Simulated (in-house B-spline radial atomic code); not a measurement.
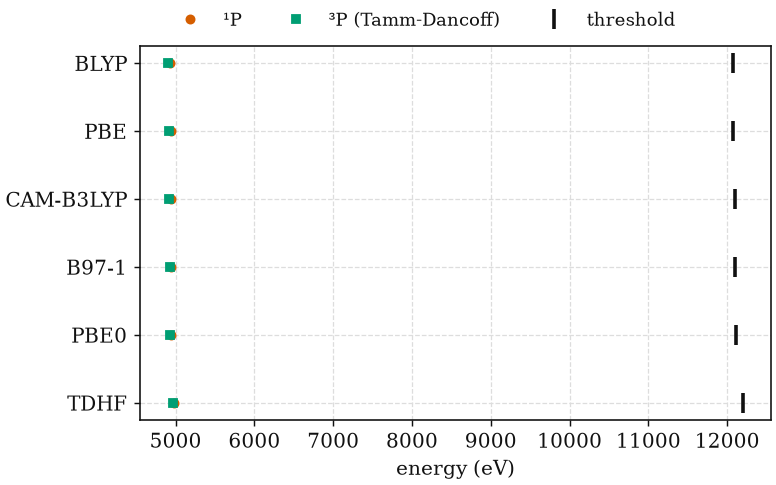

System: Rg⁸³⁺ in [Ar] 3d10. All runs are linear response, scalar-relativistic (spin-free X2C), without spin-orbit coupling, computed with an in-house B-spline radial code. The plot shows the lowest ¹P (full response) and ³P (Tamm-Dancoff) excitations, 3d→4p, by B97-1, BLYP, CAM-B3LYP, PBE, PBE0 and TDHF, with each method's ionisation threshold.

> How do the methods compare?

The ¹P energy runs from 4930 eV (BLYP) to 4981 eV (TDHF), the ³P energy from 4910 eV (BLYP) to 4963 eV (TDHF). The gap between the two (full singlet less Tamm-Dancoff triplet) is smallest for B97-1 (16.9 eV) and largest for BLYP (20.1 eV). The thresholds spread from 12.08 keV to 12.20 keV. Spin-orbit splitting, absent here, is large and would split and mix these terms.

Time and hardware: 6 timed runs behind this took 1.2 to 1.9 s of wall time each (median 1.5 s), on one thread of Arm Neoverse N1. The hosts were shared with other jobs, which can slow a run.
